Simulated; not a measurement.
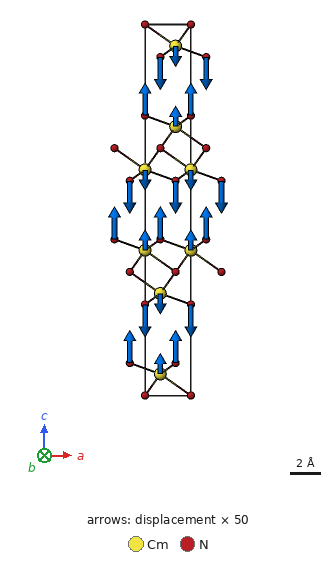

A relaxation of a crystal of Cm2N3 (built on the Bi2Te3 type). The starting structure is drawn; blue arrows show the displacements (the part carried along by the change of the cell is left out), 50 times their true length.

Style: ball-and-stick. Shown: the conventional cell (3 times the calculation's cell), along the b axis. Lengths and directions refer to the drawn axes.

Case: volume × 0.980.

Computed with DFT PBE, scalar-relativistic, plane waves, PAW.

The input:
```yaml
crystal:
  lattice:
    - [1.7771229462, 1.0260224113, 8.3039383009]
    - [-1.7771229462, 1.0260224113, 8.3039383009]
    - [0.0, -2.0520448227, 8.3039383009]
  atoms:
    - { symbol: Cm, position: [0.3914361077, 0.3914361077, 0.3914361077], spin: 6.05 }
    - { symbol: Cm, position: [0.6085638923, 0.6085638923, 0.6085638923], spin: 6.05 }
    - { symbol: "N", position: [0.0, 0.0, 0.0] }
    - { symbol: "N", position: [0.2455526304, 0.2455526304, 0.2455526304] }
    - { symbol: "N", position: [0.7544473696, 0.7544473696, 0.7544473696] }
basis:
  ecutwfc: 420
  ecutrho_ratio: 4
kpoints:
  mp_grid: { grid: [10, 10, 10] }
hamiltonian:
  xc: pbe
scf:
  occupations: { method: gaussian, width: 0.05 }
output:
  forces: true
  stress: true
  eigenvalues: true
  populations: true
magnetization:
  spin_polarized: true
relax:
  f_tol: 0.01
  max_steps: 40
  cell: { stress_tol: 0.1, fix: [volume] }
```

**Atoms of which element are displaced furthest, and by how much?**

Nitrogen: up to 0.045 Å, against 0.029 Å for curium.

**What happened in the run?**

Over 3 accepted moves (6 points after the start) the energy falls by 12.7 meV per cell of the calculation. Largest force component: 0.16 eV/Å at the start, 0.00084 eV/Å at the end. The pressure goes from 2.04 to −0.12 GPa. The line search rejected the trial steps at points 1, 4 of the run. At 1 point the geometry stayed and the basis and grid were re-selected for the new cell (energy shift of 0.4 meV per cell of the calculation at most each time). The largest moves relative to the cell, 0.045 Å, are those of N4 and N5. N5 goes along +c. By element the largest moves are N 0.045 Å, Cm 0.029 Å. The drawn cell changes at constant volume: a = b 3.554 → 3.578 Å (+0.7 %), c 24.912 → 24.584 Å (−1.3 %). Some distances before and after: Cm1–N3 2.511 → 2.528 Å, Cm1–N5 2.181 → 2.196 Å. The space group stays R-3m (No. 166). The run may lie on a higher electronic state than the lowest, so the end point isn't shown to be the ground-state structure. The run took about 13 core-minutes on a shared host.
